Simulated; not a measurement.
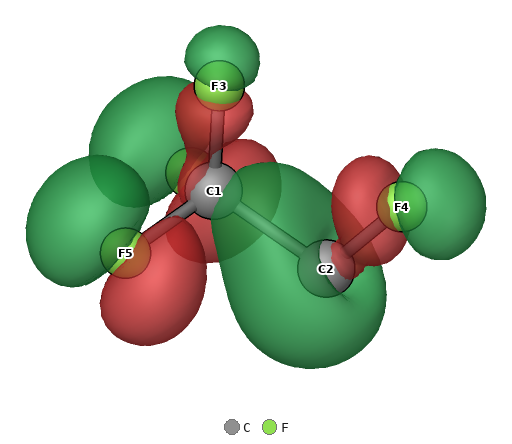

The picture shows: C2F4 (SMILES F[C]C(F)(F)F). The HOMO−1 at ±0.1 Å⁻³ᐟ² (green and red are the two phases), seen at a tilt.

Geometry: B3LYP/6-31G*.

Computed with isolated molecule in a Gaussian basis; Kohn-Sham density functional theory, functional PBE0.

| atom | x (Å) | y (Å) | z (Å) |
| --- | --- | --- | --- |
| C | -1.1128 | -0.2955 | 0.2572 |
| C | 0.3139 | 0.3268 | 0.1619 |
| F | -2.1399 | 0.5666 | 0.2023 |
| F | 0.1171 | 1.6128 | 0.0447 |
| F | -1.1732 | -0.9612 | 1.4228 |
| F | -1.2291 | -1.1666 | -0.7593 |

What is the character of this orbital?

Answer. By Hirshfeld shares it lies mainly on F6 (about 30 %), F5 (about 30 %), C2 (about 20 %), F4 (about 10 %) and C1 (about 10 %). Its energy is −12.51 eV.

The run behind this (6 atoms in its input) took 28 s (wall time) on one thread of AMD EPYC (Zen 3). The host was shared with other jobs. The program was a development build.
